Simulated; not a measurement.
SnH$_{5}$Cl: several calculations on one system

## 1. Relaxation

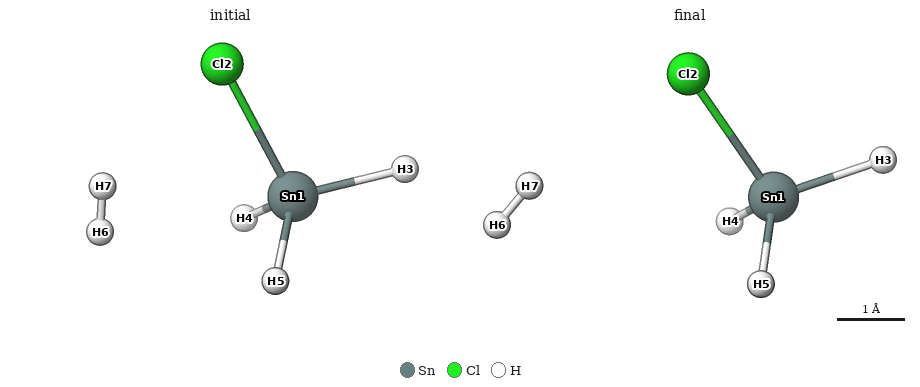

The structure of SnH5Cl before (left) and after (right) a relaxation, at one scale.

The picture is a ball-and-stick view, seen from a free direction.

The run was meant to prepare an end point of a later path (reaction) calculation, from a guessed geometry; whether the relaxed structure still is that end point isn't judged here.

All numbers below come from an electronic-structure code, RKS BLYP-D4/def2-SVP. (no spin polarisation; force threshold 0.03 eV/Å; at most 50 steps)

### Summarise the run.

The atom that moves furthest after the best rigid fit is H6 (0.97 Å). By element the largest moves are H 0.97 Å, Sn 0.32 Å, Cl 0.19 Å. Some distances before and after: H6–H7 0.721 → 0.768 Å, Sn1–Cl2 2.408 → 2.401 Å. The energy falls by 12.2 kJ/mol in 14 accepted moves (15 points after the start). The largest force component goes from 1.5 to 0.0056 eV/Å. The line search rejected the trial step at point 6 of the run, counted from 0. The forces were under the threshold at step 10 (counted from 0), but the run went on from there.

Limits of the set-up: the start holds two separate molecules, 2.6 Å apart at their closest, whose relative position is a soft coordinate.

## 2. Relaxation

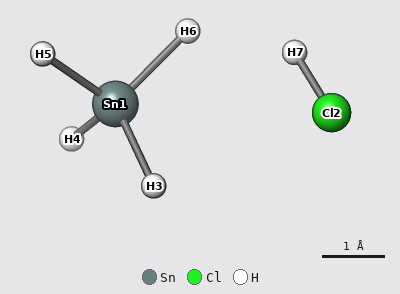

SnH5Cl, before the relaxation. Style: ball-and-stick. Shown at a tilt.

The run was meant to prepare an end point of a later path (reaction) calculation, from a guessed geometry; whether the relaxed structure still is that end point isn't judged here.

All numbers below come from RKS BLYP-D4/def2-SVP.

Input
```yaml
crystal:
  periodic: [false, false, false]
  atoms:
    - { symbol: Sn, position_ang: [-0.453072, 0.0, -0.448045] }
    - { symbol: Cl, position_ang: [0.008575, -2.0e-06, 3.142551] }
    - { symbol: H, position_ang: [1.14157, 1.0e-06, 0.205135] }
    - { symbol: H, position_ang: [-0.675788, 1.421442, -1.41769] }
    - { symbol: H, position_ang: [-0.675788, -1.421442, -1.417689] }
    - { symbol: H, position_ang: [-1.725639, 0.0, 0.737738] }
    - { symbol: H, position_ang: [-1.175658, 2.0e-06, 2.515801] }
basis:
  gaussian: { orbitals: def2-SVP }
hamiltonian:
  xc: blyp
  dispersion: d4
relax:
  f_tol: 0.03
  max_steps: 50
output:
  orbitals: {}
```

Launched with:
```bash
dft run input.yaml --threads 1 --pin off --max-ram 2048MiB --backend cpu --events-out ev --progress --plain --runs-dir out
```

### Where does the relaxation end?

Over 7 geometry steps the energy falls by 0.094 eV. The largest force component goes from 0.85 to 0.029 eV/Å. The largest move after the best rigid fit is that of Cl2, 0.45 Å. By element the largest moves are Cl 0.45 Å, H 0.18 Å, Sn 0.11 Å. Some distances before and after: Cl2–H7 1.340 → 1.307 Å, Sn1–H4 1.735 → 1.730 Å. Among the angles between lasting bonds that change: H3–Sn1–H6 114.7° → 109.4°. Cost: 4.6 s on 1 thread of AMD EPYC 9R45 96-Core Processor (Zen 5) (shared host), peak memory 0.14 GiB.

The structure at the end:

```xyz
7

Sn   -0.4582    0.0000   -0.5595
Cl   -0.1820    0.0000    3.5497
H     1.1345    0.0000    0.1007
H    -0.7186    1.4175   -1.5156
H    -0.7186   -1.4175   -1.5156
H    -1.6214    0.0000    0.7346
H    -0.9916    0.0000    2.5234
```

The end point in the same view:

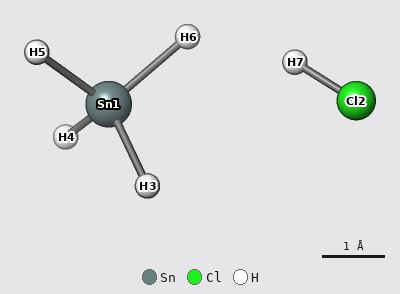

## 3. Path

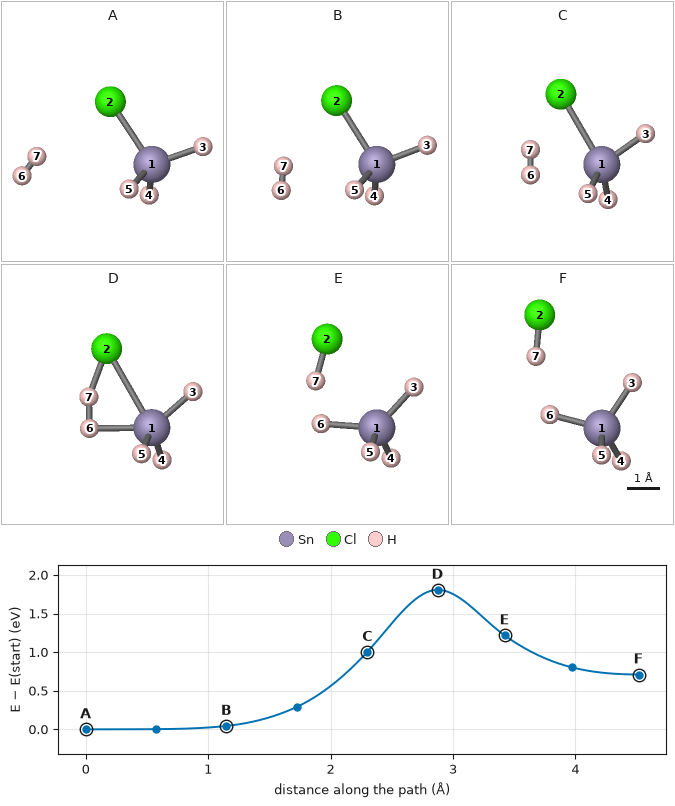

A search for the minimum-energy path of SnH5Cl, made up at the start of SnH$_{3}$Cl and H2 by the nudged elastic band. Images are numbered from 0 (start) to 8 (end). Frames A to F are images 0, 2, 4, 5, 6, 8. The picture is a ball-and-stick view, seen at a tilt.

Level of theory: RKS BLYP-D4/def2-SVP. Settings: 7 movable images; climbing image; force threshold 0.05 eV/Å; iteration limit 60; starting path through a guess of the saddle point.

Question: Describe the mechanism and the energy profile.

Answer: Forward barrier 1.81 eV, backward barrier 1.10 eV, with image 5 at the top; the reaction energy is +0.71 eV. Breaking: H6–H7 (0.77 → 0.99 at the top → 1.90 Å), Sn1–Cl2 (2.40 → 2.90 at the top → 4.12 Å). Forming: Cl2–H7 (2.91 → 1.62 at the top → 1.31 Å), Sn1–H6 (4.19 → 2.01 at the top → 1.74 Å). The band converged in 7 iterations. The largest component of the band force went from 3.7 to 0.042 eV/Å. The climbing image converged on the top of the path. Its vibrational analysis gives 2 imaginary modes over 30i cm⁻¹, so it isn't confirmed as a transition state.

Limits of the set-up: the start holds two separate molecules, 2.9 Å apart at their closest, whose relative position is a soft coordinate.

The run took 30 s on 1 thread of AMD EPYC 9R45 96-Core Processor (Zen 5) (shared host), peak memory 0.14 GiB.
